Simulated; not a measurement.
# 64HfO₂–36SiO₂ (mol %) glass: pair distribution functions

A 64HfO₂–36SiO₂ (mol %) glass at 6.48 g/cm³. 84 atoms were held at 5000 K as a melt, then quenched to 300 K at 50 K/ps, with the pair potential of Pedone and co-workers (2006); then Hf took the place of Zr. After that cell and atoms were relaxed with PBE, which took the density from 6.11 to 6.48 g/cm³. g(r) compares the number of pairs at each distance with that of a uniform spread of atoms, here smoothed by 0.07 Å.

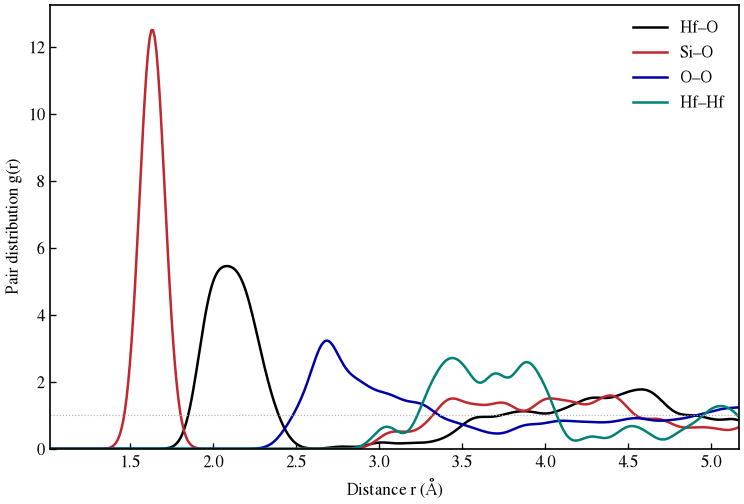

The Hf–O bonds average 2.13 Å, with a spread of 0.12 Å. Any cutoff between 2.44 and 2.77 Å counts the same neighbours: 6.06 for each Hf atom on average. The Si–O bonds average 1.64 Å, with a spread of 0.03 Å, and no Si–O pair lies between 1.71 and 3.03 Å, so neighbours can be counted without a choice of cutoff: every Si atom has four. The curves end at 5.2 Å, half the width of the periodic box.

Unless a measurement is named, the values are calculated.

Cost of the run (cell relaxation, PBE, Hf9Si5O28, 84 atoms, k-mesh 1×1×1, cutoff 420 eV): 6.2 min of wall time on 4 threads of Arm Neoverse V2, shared host.
